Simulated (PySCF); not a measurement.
```xyz
12
charge 0, multiplicity 1
C    -0.9521   -1.1283   -0.7405
C    -0.2759   -0.1672   -0.1056
Ge    1.6782   -0.0694   -0.1320
C    -1.0146    0.8854    0.6597
F    -0.5601    2.1154    0.3154
F    -0.7921    0.7416    1.9877
H    -0.4483   -1.9265   -1.2938
H    -2.0489   -1.1594   -0.7311
H     2.1822   -1.3933   -0.7327
H     2.2250    0.1116    1.2915
H     2.1406    1.1045   -1.0096
H    -2.1058    0.8593    0.4872
```

Describe the molecule in this file.

Formula C₃H₆F₂Ge. As SMILES it reads `C=[C]([GeH3])C(F)F`. Among its groups: alkene, C–F bond. This geometry has C1 symmetry. Coordination: 2 C trigonal planar; 1 Ge tetrahedral; 1 C tetrahedral.

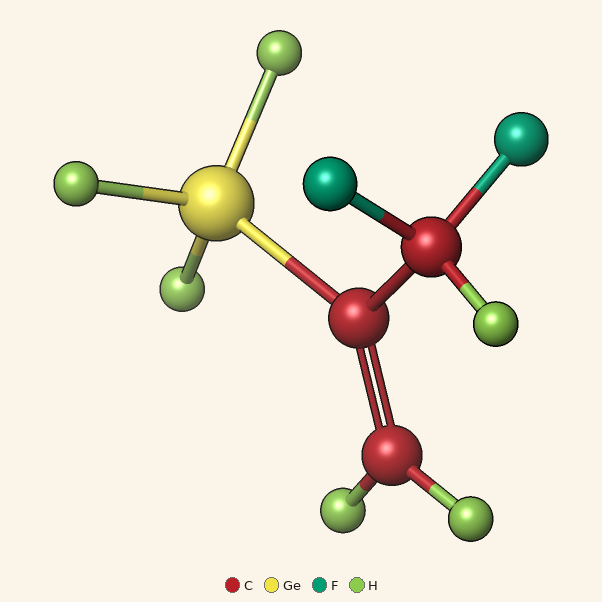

Simulated data, not a measurement (program: PySCF).

Run time: the PySCF run behind this (12 atoms in its input) took 21 s (wall time) on one thread of Arm Neoverse V1, with a peak memory of 0.59 GiB. The host was shared, so the time is rough.
